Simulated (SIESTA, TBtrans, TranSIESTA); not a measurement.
# Ga chain with one Ti atom in line: electron transport

A study of how the conductance of Ga chain with one Ti atom in line changes with the level of theory. The current runs along the third cell vector; the first and last atoms are layers of the leads.

Program: SIESTA 5.4.2, TranSIESTA 5.4.2 and TBtrans 5.4.2. Level of theory: PBE, numerical atomic orbitals (DZP), PseudoDojo norm-conserving files converted to PSML; other levels are named step by step, in the first sound run; inputs show where later runs differ. Results are calculated unless marked as measured.

**1. Starting point**

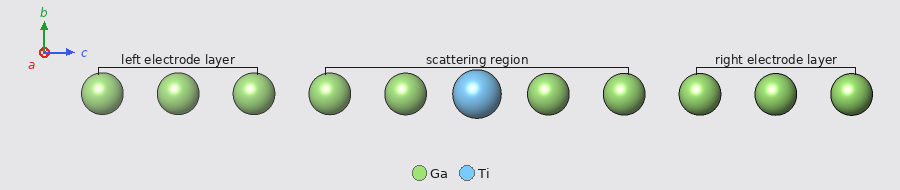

The starting structure, seen from the side, with the c axis across the page (gallium green, titanium blue).

The cell holds 11 atoms: 10 Ga and 1 Ti. Cell: a = 9.000 Å, b = 9.000 Å, c = 27.751 Å, α = 90.0°, β = 90.0°, γ = 90.0°. Regions: left electrode layer, 3 atoms (3 Ga); scattering region, 5 atoms (4 Ga and 1 Ti); right electrode layer, 3 atoms (3 Ga). Vacuum lies along a and b. The structure's axis is c.

As a file:

```xyz
11
Lattice="9.0000 0.0000 0.0000 0.0000 9.0000 0.0000 0.0000 0.0000 27.7514" Properties=species:S:1:pos:R:3
Ga    4.5000    4.5000    1.2750
Ga    4.5000    4.5000    3.8250
Ga    4.5000    4.5000    6.3750
Ga    4.5000    4.5000    8.9250
Ga    4.5000    4.5000   11.4750
Ti    4.5000    4.5000   13.8757
Ga    4.5000    4.5000   16.2764
Ga    4.5000    4.5000   18.8264
Ga    4.5000    4.5000   21.3764
Ga    4.5000    4.5000   23.9264
Ga    4.5000    4.5000   26.4764
```

**2. The electrode**

The half-infinite leads enter through self-energies, which come from the Hamiltonian of one bulk principal layer. This run also gives the lead's Fermi level, to which the junction is matched.

File ELEC.fdf:

```
SystemLabel ELEC
NumberOfAtoms 3
NumberOfSpecies 2
%block ChemicalSpeciesLabel
  1 31 Ga
  2 22 Ti
%endblock ChemicalSpeciesLabel
LatticeConstant 1.0 Ang
%block LatticeVectors
  9.000000 0.000000 0.000000
  0.000000 9.000000 0.000000
  0.000000 0.000000 7.650000
%endblock LatticeVectors
AtomicCoordinatesFormat Ang
%block AtomicCoordinatesAndAtomicSpecies
  4.500000 4.500000 1.275000 1
  4.500000 4.500000 3.825000 1
  4.500000 4.500000 6.375000 1
%endblock AtomicCoordinatesAndAtomicSpecies
XC.Functional GGA
XC.Authors PBE
PAO.BasisSize DZP
PAO.EnergyShift 0.01 Ry
PAO.SplitNorm 0.15
Mesh.Cutoff 300 Ry
ElectronicTemperature 300 K
Spin non-polarized
MaxSCFIterations 200
SCF.MustConverge true
SCF.DM.Tolerance 0.0001
SCF.H.Tolerance 0.001 eV
SCF.Mixer.Method Pulay
SCF.Mixer.Weight 0.1
SCF.Mixer.History 10
WriteMullikenPop 1
%block kgrid.MonkhorstPack
  1 0 0 0.0
  0 1 0 0.0
  0 0 40 0.0
%endblock kgrid.MonkhorstPack
Diag.ParallelOverK true
TS.HS.Save true
TS.DE.Save true
```

Run with:

```sh
OMP_NUM_THREADS=1 mpirun -n 2 siesta ELEC.fdf > dzp.lead.out
```

What it wrote:

```text
[set-up: chosen lines alone; mixer, timer, moment and ruler lines and repeats of a warning are left out throughout]
                           *  WELCOME TO SIESTA  *
reinit: Reading from file ELEC.fdf
reinit: System Label: ELEC
Semicore shell(s) with 10 electrons included in the valence for Ga
Semicore shell(s) with  8 electrons included in the valence for Ti
%block PAO.Basis                 # Define Basis set
# WARNING: This information might be incomplete!
Ga                    4                    # Species label, number of l-shells
 n=4   0   2                         # n, l, Nzeta
   5.761      4.135
   1.000      1.000
 n=4   1   2                         # n, l, Nzeta
   7.969      5.866
   1.000      1.000
 n=3   2   1                         # n, l, Nzeta
   3.094
   1.000
 n=4   2   1                         # n, l, Nzeta
   7.969
   1.000
Ti                    5                    # Species label, number of l-shells
 n=3   0   1                         # n, l, Nzeta
   2.839
   1.000
 n=4   0   2                         # n, l, Nzeta
   7.610      5.692
   1.000      1.000
 n=3   1   1                         # n, l, Nzeta
   3.183
   1.000
 n=4   1   1                         # n, l, Nzeta
   7.610
   1.000
 n=3   2   2                         # n, l, Nzeta
   5.233      3.462
   1.000      1.000
%endblock PAO.Basis
siesta: System type = chain
initatomlists: Number of atoms, orbitals, and projectors:      3    54    54
redata: Spin configuration                          = none
redata: Mesh Cutoff                                 =   300.0000 Ry
redata: Max. number of SCF Iter                     =      200
Total number of electrons:    39.000000
siesta: k-grid: Number of k-points = 21
Attempting to read DM from file... Failed...
InitMesh: MESH = 96 x 96 x 80 = 737280
InitMesh: Mesh cutoff (required, used) =   300.000   302.245 Ry
[...]
iscf     Eharris(eV)        E_KS(eV)     FreeEng(eV)     dDmax    Ef(eV) dHmax(eV)
   scf:    1    -6236.969934    -6234.989441    -6235.001449  0.976698 -3.295224  2.468413
   scf:    2    -6235.047462    -6235.018882    -6235.031231  0.011909 -3.356561  2.110267
   scf:    3    -6235.143799    -6235.088613    -6235.100225  0.050132 -3.668682  0.284994
   scf:    4    -6235.084853    -6235.087336    -6235.099805  0.015764 -3.747980  0.298254
   scf:    5    -6235.092391    -6235.090159    -6235.101731  0.008218 -3.664329  0.007830
   scf:    6    -6235.090208    -6235.090184    -6235.101730  0.000444 -3.661157  0.011490
   scf:    7    -6235.090128    -6235.090156    -6235.101733  0.000234 -3.664200  0.001255
   scf:    8    -6235.090154    -6235.090155    -6235.101733  0.000013 -3.664183  0.001002
   scf:    9    -6235.090147    -6235.090151    -6235.101733  0.000027 -3.664595  0.000148
SCF Convergence by DM+H criterion
max |DM_out - DM_in|         :     0.0000271221
max |H_out - H_in|      (eV) :     0.0001479006
SCF cycle converged after 9 iterations
[...]
siesta: E_KS(eV) =            -6235.0902
[...]
Max    0.001970    constrained
[...]
siesta: Final energy (eV):
siesta:  Band Struct. =    -608.479973
siesta:       Kinetic =    5138.671267
siesta:       Hartree =    4595.680279
siesta:         Edftu =       0.000000
siesta:       Eso     =       0.000000
siesta:    Ext. field =       0.000000
siesta:         Exch. =   -1618.750813
siesta:         Corr. =     -87.265366
siesta:     Bulk bias =       0.000000
siesta:   Exch.-corr. =   -1706.016179
siesta:  Ion-electron =  -13842.747372
siesta:       Ion-ion =    -420.678146
siesta:       Ekinion =       0.000000
siesta: D3 dispersion =       0.000000
siesta:         Total =   -6235.090151
siesta:         Fermi =      -3.664595
[...]
WARNING: BASIS_ENTHALPY and BASIS_HARRIS_ENTHALPY files are deprecated. They will be removed in future releases.
[...]
Mulliken Atomic Populations:
Atom #   charge [q] valence [e]  Species
     1     0.000003   12.999997  Ga
     2    -0.000005   13.000005  Ga
     3     0.000003   12.999997  Ga
--------------------
 Total    -0.000000
[...]
Job completed
Job completed
```

Elapsed: 6.8 s, on 2 MPI ranks of Arm Neoverse V2, shared host; peak memory 0.47 GiB.

Numbers from this step:

* free energy: -6235.1017 eV
* Fermi energy: -3.665 eV
* orbitals: 54
* largest coupling past the next principal layer: 6.53e-11 eV

SIESTA lists orbital radii in bohr. The longest on the lead's atoms, 7.97 bohr, is 4.22 Å, so two such orbitals overlap up to 8.43 Å; the nearest atoms of layers two apart are 10.20 Å apart. The projectors of the pseudopotentials let the Hamiltonian reach a little farther than the overlap.

The open system couples each principal layer to its neighbours alone. The stored Hamiltonian's elements past the next layer are 6.5e-11 eV at most, small enough to leave out.

**3. Self-consistent junction, 0 V, case PBE, DZP**

This step: PBE, numerical atomic orbitals (DZP), PseudoDojo norm-conserving files converted to PSML; open system by non-equilibrium Green functions (TranSIESTA 5.4.2).

The scattering region is made self-consistent with the leads attached; the density comes from a contour in the complex plane, and the charge is free to flow in or out.

File DEV.fdf:

```
SystemLabel DEV
NumberOfAtoms 11
NumberOfSpecies 2
%block ChemicalSpeciesLabel
  1 31 Ga
  2 22 Ti
%endblock ChemicalSpeciesLabel
LatticeConstant 1.0 Ang
%block LatticeVectors
  9.000000 0.000000 0.000000
  0.000000 9.000000 0.000000
  0.000000 0.000000 27.751400
%endblock LatticeVectors
AtomicCoordinatesFormat Ang
%block AtomicCoordinatesAndAtomicSpecies
  4.500000 4.500000 1.275000 1
  4.500000 4.500000 3.825000 1
  4.500000 4.500000 6.375000 1
  4.500000 4.500000 8.925000 1
  4.500000 4.500000 11.475000 1
  4.500000 4.500000 13.875700 2
  4.500000 4.500000 16.276400 1
  4.500000 4.500000 18.826400 1
  4.500000 4.500000 21.376400 1
  4.500000 4.500000 23.926400 1
  4.500000 4.500000 26.476400 1
%endblock AtomicCoordinatesAndAtomicSpecies
XC.Functional GGA
XC.Authors PBE
PAO.BasisSize DZP
PAO.EnergyShift 0.01 Ry
PAO.SplitNorm 0.15
Mesh.Cutoff 300 Ry
ElectronicTemperature 300 K
Spin non-polarized
MaxSCFIterations 200
SCF.MustConverge true
SCF.DM.Tolerance 0.002
SCF.H.Tolerance 0.03 eV
TS.SCF.DM.Tolerance 0.0001
TS.SCF.H.Tolerance 2.205e-04 Ry
SCF.Mixer.Method Pulay
SCF.Mixer.Weight 0.1
SCF.Mixer.History 10
WriteMullikenPop 1
%block kgrid.MonkhorstPack
  1 0 0 0.0
  0 1 0 0.0
  0 0 6 0.0
%endblock kgrid.MonkhorstPack
%block TS.Elecs
  Left
  Right
%endblock TS.Elecs
%block TS.Elec.Left
  HS ELEC.TSHS
  DM-init bulk
  chemical-potential Left
  semi-inf-direction -A3
  electrode-position 1
  bulk true
  Eta 0.0001 eV
  Out-of-core true
  tbt.Out-of-core false
%endblock TS.Elec.Left
%block TS.Elec.Right
  HS ELEC.TSHS
  DM-init bulk
  chemical-potential Right
  semi-inf-direction +A3
  electrode-position end -1
  bulk true
  Eta 0.0001 eV
  Out-of-core true
  tbt.Out-of-core false
%endblock TS.Elec.Right
%block TS.ChemPots
  Left
  Right
%endblock TS.ChemPots
%block TS.ChemPot.Left
  mu V/2
  contour.eq
    begin
      C-Left
      T-Left
    end
%endblock TS.ChemPot.Left
%block TS.Contour.C-Left
  part circle
  from -80.0 eV + V/2 to -10 kT + V/2
  points 40
  method g-legendre
%endblock TS.Contour.C-Left
%block TS.Contour.T-Left
  part tail
  from prev to inf
  points 10
  method g-fermi
%endblock TS.Contour.T-Left
%block TS.ChemPot.Right
  mu -V/2
  contour.eq
    begin
      C-Right
      T-Right
    end
%endblock TS.ChemPot.Right
%block TS.Contour.C-Right
  part circle
  from -80.0 eV - V/2 to -10 kT - V/2
  points 40
  method g-legendre
%endblock TS.Contour.C-Right
%block TS.Contour.T-Right
  part tail
  from prev to inf
  points 10
  method g-fermi
%endblock TS.Contour.T-Right
TS.Elecs.Neglect.Principal true
TS.Contours.Eq.Pole 2.5 eV
%block TS.Contours.nEq
  neq
%endblock TS.Contours.nEq
%block TS.Contour.nEq.neq
  part line
  from -|V|/2 - 5 kT to |V|/2 + 5 kT
  delta 0.02 eV
  method mid-rule
%endblock TS.Contour.nEq.neq
SaveElectrostaticPotential true
DM.UseSaveDM true
SolutionMethod transiesta
TS.Voltage 0 eV
TS.SCF.dQ.Converge false
TS.Contours.nEq.Eta 0.005 eV
```

Run with:

```sh
OMP_NUM_THREADS=1 mpirun -n 2 siesta DEV.fdf > dzp.scf0.out
```

What it wrote:

```text
[set-up: chosen lines alone; mixer, timer, moment and ruler lines and repeats of a warning are left out throughout]
                           *  WELCOME TO SIESTA  *
reinit: Reading from file DEV.fdf
reinit: System Label: DEV
Semicore shell(s) with 10 electrons included in the valence for Ga
Semicore shell(s) with  8 electrons included in the valence for Ti
# WARNING: This information might be incomplete!
siesta: System type = chain
initatomlists: Number of atoms, orbitals, and projectors:     11   199   198
redata: Spin configuration                          = none
redata: Mesh Cutoff                                 =   300.0000 Ry
redata: Max. number of SCF Iter                     =      200
Total number of electrons:   142.000000
siesta: k-grid: Number of k-points = 4
ts: Voltage                                         =    0.0000 Volts
ts: Electronic temperature                          =  300.000000 K
ts: Solution method                                 =    BTD
ts:           >> Electrodes <<
ts: >> Left
ts:   Semi-infinite direction for electrode         = negative wrt. E3
ts:   Chemical shift                                =    0.000000 eV
ts:   Electronic temperature                        =  300.000000 K
ts:   Bulk H, S in electrode region                 =    T
ts: >> Right
ts:   Semi-infinite direction for electrode         = positive wrt. E3
ts:   Chemical shift                                =    0.000000 eV
ts:   Electronic temperature                        =  300.000000 K
ts:   Bulk H, S in electrode region                 =    T
ts:            >> Residual contour <<
ts:    Number of poles                              =   16
ts:          >> Equilibrium contour <<
 Left principal cell is extending out with 64 elements:
    Atom 3 connects with atom 1
    Orbital 52 connects with orbital 16
    Hamiltonian value: |H(52,124)|@R=2 =  0.653E-10 eV
    Overlap          :  S(52,124)|@R=2 =   0.00
 Right principal cell is extending out with 64 elements:
    Atom 1 connects with atom 3
    Orbital 16 connects with orbital 52
    Hamiltonian value: |H(16,214)|@R=-2 =  0.653E-10 eV
    Overlap          :  S(16,214)|@R=-2 =   0.00
Attempting to read DM, EDM from TSDE file... Failed...
Attempting to read DM from file... Failed...
transiesta: Initialization run using siesta
InitMesh: MESH = 96 x 96 x 300 = 2764800
InitMesh: Mesh cutoff (required, used) =   300.000   314.456 Ry
[...]
iscf     Eharris(eV)        E_KS(eV)     FreeEng(eV)     dDmax    Ef(eV) dHmax(eV)
   scf:    1   -22382.803468   -22388.300818   -22388.339036  1.793186 -3.276249 16.922137
   scf:    2   -22248.904963   -22351.715793   -22351.774992  1.482618 -3.540932 46.893161
   scf:    3   -22363.079641   -22390.026670   -22390.070401  1.443109 -3.286778 13.508532
   scf:    4   -22391.727946   -22391.100592   -22391.141618  0.063274 -3.352633 12.901708
   scf:    5   -22394.029121   -22392.764773   -22392.808615  0.052676 -3.426827  8.420872
   scf:    6   -22394.183974   -22393.744597   -22393.794984  0.068348 -3.596799  2.337215
   scf:    7   -22369.351589   -22386.132246   -22386.243090  0.579831 -3.756850 20.210171
   scf:    8   -22396.216413   -22392.398235   -22392.490918  0.283372 -3.730972  8.730385
   scf:    9   -22370.411534   -22383.439948   -22383.555381  0.379995 -3.804718 23.761809
   scf:   10   -22385.495632   -22392.996383   -22393.046476  0.679304 -3.696943  7.253860
   scf:   11   -22393.245365   -22393.125931   -22393.175910  0.004338 -3.697868  6.802192
   scf:   12   -22393.853842   -22393.526463   -22393.577477  0.028111 -3.710031  4.641661
   scf:   13   -22393.695767   -22393.614362   -22393.667279  0.006714 -3.717780  3.984815
   scf:   14   -22393.844395   -22393.738700   -22393.794950  0.013215 -3.724604  2.915549
   scf:   15   -22393.875554   -22393.817080   -22393.875286  0.011279 -3.717776  2.089897
   scf:   16   -22393.879897   -22393.851668   -22393.912844  0.014095 -3.720481  1.567429
   scf:   17   -22393.879269   -22393.866314   -22393.928652  0.006412 -3.721072  1.259895
   scf:   18   -22393.864545   -22393.887921   -22393.956486  0.037051 -3.724906  0.309661
   scf:   19   -22393.892005   -22393.890594   -22393.958184  0.006204 -3.724045  0.048498
   scf:   20   -22393.890572   -22393.890818   -22393.957973  0.002874 -3.723443  0.116239
   scf:   21   -22393.885728   -22393.889178   -22393.957496  0.007479 -3.724007  0.198423
   scf:   22   -22393.891175   -22393.890356   -22393.958161  0.003282 -3.723704  0.058266
   scf:   23   -22393.882041   -22393.888571   -22393.954458  0.011873 -3.722606  0.452098
   scf:   24   -22393.890904   -22393.890831   -22393.958020  0.008033 -3.723374  0.105155
[... further lines left out ...]
ts-q:    62.954    38.182     0.836    38.182     0.836 -0.192E+00
ts-scf:    6   -26399.914648   -26401.118847   -26401.118847  0.075964 -3.723513  2.951807
ts-q:    63.433    38.182     0.837    38.182     0.838  0.290E+00
ts-scf:    7   -26401.290820   -26402.147303   -26402.147303  0.216333 -3.723513  6.535707
ts-q:    63.210    38.182     0.838    38.182     0.837  0.670E-01
ts-scf:    8   -26401.610800   -26402.083373   -26402.083373  0.118308 -3.723513  1.722836
ts-q:    63.049    38.182     0.838    38.182     0.838 -0.937E-01
ts-scf:    9   -26400.722511   -26401.535108   -26401.535108  0.076832 -3.723513  1.664858
ts-q:    63.064    38.182     0.838    38.182     0.838 -0.773E-01
ts-scf:   10   -26401.755474   -26401.649128   -26401.649128  0.019255 -3.723513  0.865535
ts-q:    63.085    38.182     0.837    38.182     0.837 -0.579E-01
ts-scf:   11   -26401.764963   -26401.704733   -26401.704733  0.003543 -3.723513  0.689467
ts-q:    63.111    38.182     0.838    38.182     0.838 -0.313E-01
ts-scf:   12   -26401.918242   -26401.812339   -26401.812339  0.015311 -3.723513  0.055931
ts-q:    63.106    38.182     0.838    38.182     0.838 -0.370E-01
ts-scf:   13   -26401.772311   -26401.793011   -26401.793011  0.001333 -3.723513  0.126796
ts-q:    63.114    38.182     0.838    38.182     0.838 -0.286E-01
ts-scf:   14   -26401.855179   -26401.823475   -26401.823475  0.003709 -3.723513  0.037421
ts-q:    63.114    38.182     0.838    38.182     0.838 -0.288E-01
ts-scf:   15   -26401.821665   -26401.822596   -26401.822596  0.000125 -3.723513  0.032166
ts-q:    63.112    38.182     0.838    38.182     0.838 -0.304E-01
ts-scf:   16   -26401.810952   -26401.816952   -26401.816952  0.000810 -3.723513  0.000619
ts-q:    63.112    38.182     0.838    38.182     0.838 -0.304E-01
ts-scf:   17   -26401.817108   -26401.817028   -26401.817028  0.000017 -3.723513  0.000184
SCF Convergence by DM+H criterion
max |DM_out - DM_in|         :     0.0000172436
max |H_out - H_in|      (eV) :     0.0001839639
     Q(TS) - Q(dev)          :    -0.0304110660
SCF cycle converged after 17 iterations
[...]
siesta: E_KS(eV) =           -22393.9899
[...]
Max    1.079756    constrained
[...]
Max    1.079756    constrained
[...]
transiesta: Charge distribution, target =    142.00000
Total charge                  [Q]  :    141.96959
Device                        [D]  :     63.11212
Left                          [E1] :    38.18174
Left                 / device [C1] :     0.83786
Right                         [E2] :    38.18174
Right                / device [C2] :     0.83786
Other                         [O]  :      0.81826
Excess charge                [dQ]  : -3.04111E-02
[...]
siesta: Final energy (eV):
siesta:  Band Struct. =   -2396.538723
siesta:       Kinetic =   17781.365484
siesta:       Hartree =   16569.515270
siesta:         Edftu =       0.000000
siesta:       Eso     =       0.000000
siesta:    Ext. field =       0.000000
siesta:         Exch. =   -5618.271075
siesta:         Corr. =    -306.439736
siesta:     Bulk bias =       0.000000
siesta:   Exch.-corr. =   -5924.710811
siesta:  Ion-electron =  -49398.623581
siesta:       Ion-ion =   -1421.536264
siesta:       Ekinion =       0.000000
siesta: D3 dispersion =       0.000000
siesta:         Total =  -22393.989903
ts:         E-dN  =       0.000000
ts:     Band Stru =   -1182.792641
ts:       Kinetic =    7507.330959
ts:      Ion-elec =  -43132.416181
ts:         Total =  -26401.817028
siesta:         Fermi =      -3.723513
siesta: Atomic forces (eV/Ang):
siesta:      1   -0.000000   -0.000000    0.005997
siesta:      2   -0.000000   -0.000000   -0.020746
siesta:      3    0.000000   -0.000000    0.186906
siesta:      4   -0.000000    0.000000    0.087609
siesta:      5   -0.000000   -0.000000   -1.079755
siesta:      6    0.000000   -0.000000    0.000001
siesta:      7    0.000000   -0.000000    1.079756
siesta:      8   -0.000000    0.000000   -0.087608
siesta:      9    0.000000    0.000000   -0.186905
siesta:     10    0.000000    0.000000    0.020744
siesta:     11    0.000000   -0.000000   -0.005998
siesta: ----------------------------------------
siesta:    Tot    0.000000   -0.000000    0.000000
[...]
WARNING: BASIS_ENTHALPY and BASIS_HARRIS_ENTHALPY files are deprecated. They will be removed in future releases.
[...]
Mulliken Atomic Populations:
Atom #   charge [q] valence [e]  Species
     1     0.000001   12.999999  Ga
     2    -0.000223   13.000223  Ga
     3    -0.009579   13.009579  Ga
     4    -0.005426   13.005426  Ga
     5    -0.100478   13.100478  Ga
     6     0.261819   11.738181  Ti
     7    -0.100477   13.100477  Ga
     8    -0.005426   13.005426  Ga
     9    -0.009579   13.009579  Ga
    10    -0.000223   13.000223  Ga
    11     0.000001   12.999999  Ga
--------------------
 Total     0.030411
[...]
dhscf: Vacuum level (max, mean) =   -0.013781   -0.176311 eV
[...]
Job completed
Job completed
```

Run time: 72 s. Hardware: 2 MPI ranks; peak memory 0.84 GiB.

Numbers from this step:

```yaml
orbitals: 199
excess_charge_of_the_open_region: -0.0304 e
```

The open region is not held to a fixed charge; it ends 0.030 electron under neutrality, which can shift levels. The largest force on an atom between the electrode layers and over 3 Å from them is 1.1 eV/Å, so this geometry lies well off its minimum at this level.

[end of part 1 of 4]

[Logs are printed without paths, hosts, clocks, repeated set-up lines and the standing remarks that a program may print on its own settings, such as how far it seeks lower states.]

[Hosts, paths, dates, database ids (printed as entryN), source tags and the programs' standing remarks are cut or masked in the printed files.]

[The hand estimate by Mott's formula is printed only where it lies within 25 % of the full integral.]
